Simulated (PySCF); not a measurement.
NaMg (charge +1)

```csv
atom,x (Å),y (Å),z (Å)
Na,0.0000,0.0000,-1.6410
Mg,0.0000,0.0000,1.5730
```

Level of theory: PBE0/aug-cc-pVDZ(-PP), non-relativistic Hamiltonian with scalar-relativistic core potentials where named, at a bond length of 3.214 Å in PySCF.

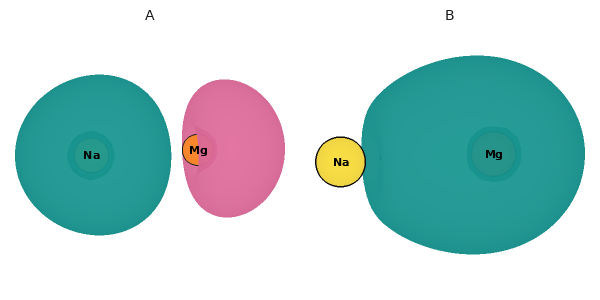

Figure 1. Two frontier orbitals, each drawn at the value that holds 80 % of its norm (teal and pink are the two phases), in no order; of a degenerate pair one member is drawn.

Name the orbitals and rank them from lowest to highest energy.

Orbital B: σ, occupied, −10.16 eV; mainly on Mg (80 %).
Orbital A: σ, empty, −6.18 eV; shared between the atoms (Na 55 %, Mg 45 %).

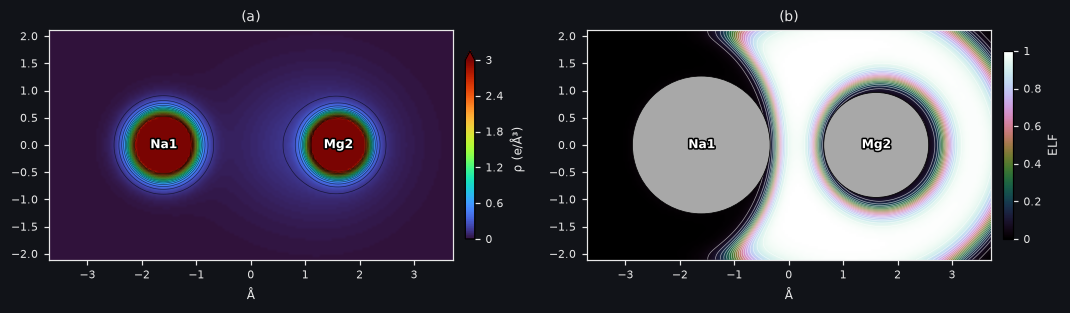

Figure 2. (a) total electron density; (b) ELF on a plane that holds the molecular axis. Grey discs cover the atomic cores in the ELF map.

What does the map show?

The section cuts through Na and Mg sites.
Na–Mg (3.21 Å): ρ is about 0.08 e/Å³ halfway; the ELF peaks at about 1 between the atoms.

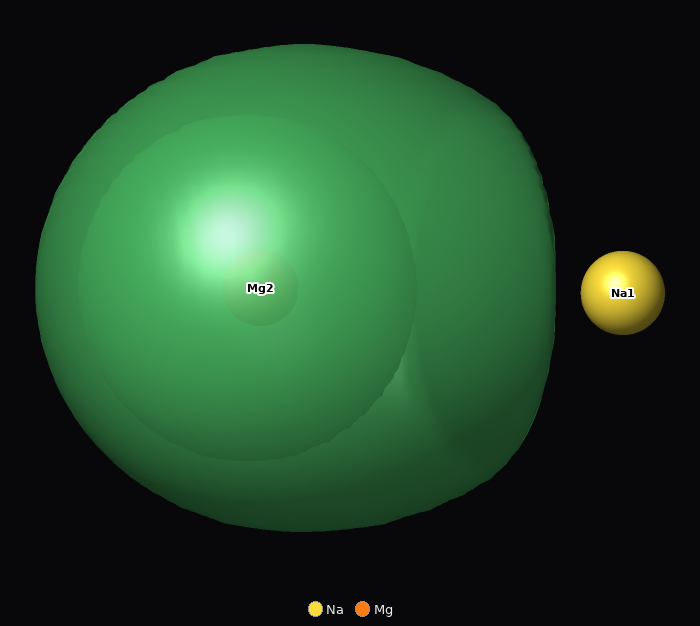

Figure 3. Isosurface of the electron localisation function at 0.85 (green), seen from one side. Only the valence region is drawn (cores and ρ < 0.01 e/Å³ removed).

What do the ELF domains correspond to?

At this value the surface marks out one region wrapped around Mg (its valence shell).
